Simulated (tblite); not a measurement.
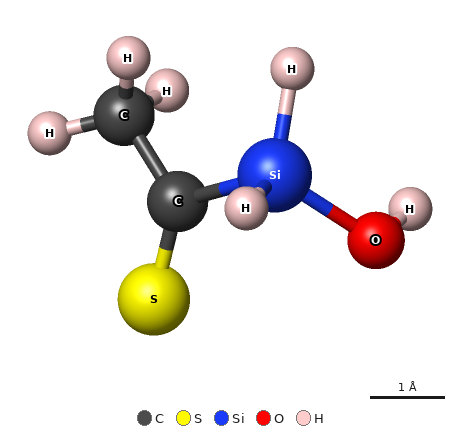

This is the input geometry for a relaxation of C2H6OSSi. A ball-and-stick model, seen at a tilt.

Computed with GFN2-xTB geometry optimisation, gas phase (tblite 0.8.0).

```xyz
11

C    -1.6230   -0.2543   -0.1129
C    -0.3711   -0.1282    0.6864
S    -0.3083   -0.6243    2.0338
Si    1.0622    0.6687   -0.1453
O     2.4168   -0.3483    0.1192
H    -1.5909    0.5764   -0.8433
H    -1.5437   -1.2215   -0.6687
H    -2.5254   -0.2891    0.5066
H     0.7413    0.8116   -1.5727
H     1.3488    1.9692    0.4420
H     2.3988   -1.1576   -0.4710
```

> What does the optimiser find from here?

The energy falls by 36.2 kcal/mol in 121 geometry steps. H11 moves most after the best rigid fit: 1.39 Å. Largest moves by element: H 1.39 Å, S 1.00 Å, Si 0.41 Å, C 0.39 Å, O 0.29 Å. Near-neighbour distances that change, for instance: C2–S3 1.437 → 1.632 Å, Si4–O5 1.714 → 1.614 Å, C2–Si4 1.839 → 1.908 Å, O5–H11 1.002 → 0.960 Å. Among the angles between lasting bonds that change: Si4–O5–H11 112.0° → 118.8°, H6–C1–H8 114.9° → 109.4°, C2–C1–H6 105.4° → 109.3°. Among other motions, groups turn about Si4–O5 by about 75°, C2–Si4 by about 50°, C1–C2 by about 30°. Cost: 1 s on 1 thread of Arm Neoverse N1, on a shared host.

History of the run:

| step | E − E(0), kcal/mol |
| --- | --- |
| 0 | 0.00 |
| 1 | -15.08 |
| 2 | -26.36 |
| 3 | -29.75 |
| 4 | -30.57 |
| 5 | -30.90 |
| 6 | -31.77 |
| 7 | -31.86 |
| 8 | -32.22 |
| 9 | -32.48 |
| 10 | -32.67 |
| 16 | -33.03 |
| 22 | -33.17 |
| 28 | -33.25 |
| 33 | -33.35 |
| 39 | -33.56 |
| 45 | -33.79 |
| 51 | -34.08 |
| 57 | -34.48 |
| 63 | -34.87 |
| 68 | -35.23 |
| 74 | -35.57 |
| 80 | -35.69 |
| 86 | -35.75 |
| 92 | -35.86 |
| 98 | -36.10 |
| 103 | -36.16 |
| 109 | -36.18 |
| 115 | -36.19 |
| 121 | -36.20 |

The structure at the end:

```xyz
11

C    -1.7122   -0.0518    0.0081
C    -0.3141   -0.3675    0.3879
S     0.0093   -1.4464    1.5690
Si    1.1384    0.4891   -0.5041
O     2.5049   -0.0742    0.1446
H    -1.8925    1.0146    0.1481
H    -1.8561   -0.2611   -1.0523
H    -2.4331   -0.6210    0.5924
H     1.0785    0.1198   -1.9144
H     1.0337    1.9232   -0.2560
H     2.4487   -0.7221    0.8506
```

The end point in the same view:

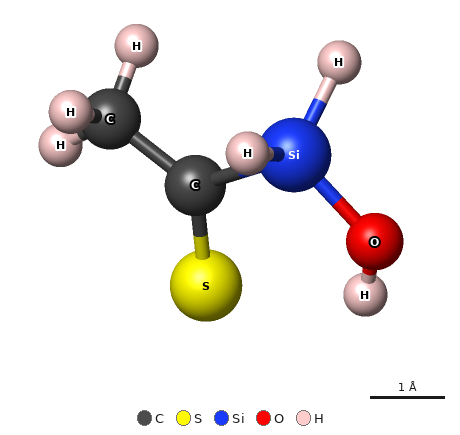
